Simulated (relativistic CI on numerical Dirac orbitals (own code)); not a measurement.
Relativistic CI calculation for Ag³⁺

System: Ag³⁺.
Method: Dirac-Coulomb-Breit CI, KLI orbitals optimised for each configuration, model QED (radiative potential, 1s self-energy scaled to tabulated hydrogen-like ionisation energies), valence Slater integrals scaled by 0.8, multiplet model of photoemission in the sudden approximation in a parametric crystal field (relativistic CI on numerical Dirac orbitals, in-house).

### Input file
```
atom Ag  Z=47  charge=3  electrons=44
nucleus A=107  rms_radius_fm=4.5454
hamiltonian dirac-coulomb  breit=on  qed=on  c_scale=1
orbitals kli  potential=per-configuration
slater_scale 0.8
correlation none
mixing on
configurations
  [Kr] 4d8
  [Ar] 3d10 4s 4p6 4d8
end
photoemission 4s T=80 lorentz=2.8 gauss=0.6
crystal_field D4h 10Dq=18100 Ds=3000 Dt=150
```

The program writes its results to a structured record and prints no log; tables and figures of this report are taken from that record.

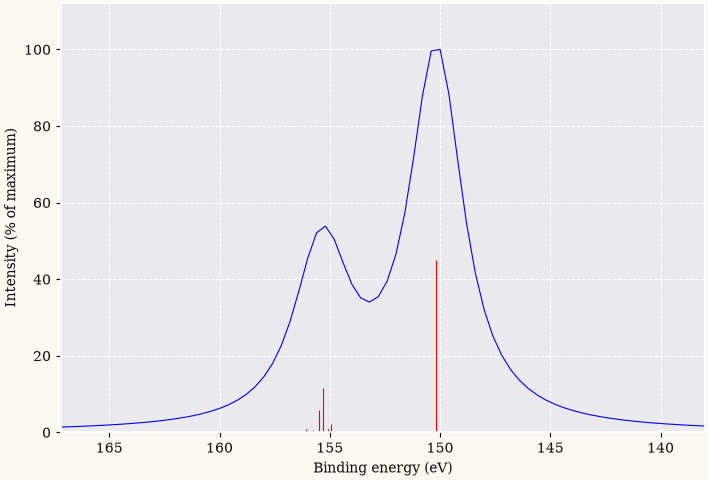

4s photoemission of Ag³⁺, [Kr] 4d⁸, in a field of D4h symmetry with 10Dq = 18,100, Ds = 3,000, Dt = 150 cm⁻¹. Sticks are the strongest transitions, on a scale of their own. Multiplet model: relativistic Dirac–Coulomb–Breit theory, one configuration a step, Slater integrals scaled by 0.8, 80 K, Voigt broadening (Lorentzian 2.8 eV, Gaussian 0.6 eV full widths), computed with a radial Dirac CI code. The main maxima lie at 150.2 eV (100) and 155.3 eV (54), heights in % of the largest; the centroid is at 151.9 eV. The ground state has S = 1.00.

### Results in brief

- outcome: converged
- hardware: 1 CPU thread, shared host

### Remarks

Limits: free-ion energies without screening by ligands, so binding energies differ from solids by tens of eV; the exchange splitting of an s hole is too large without intra-shell correlation.
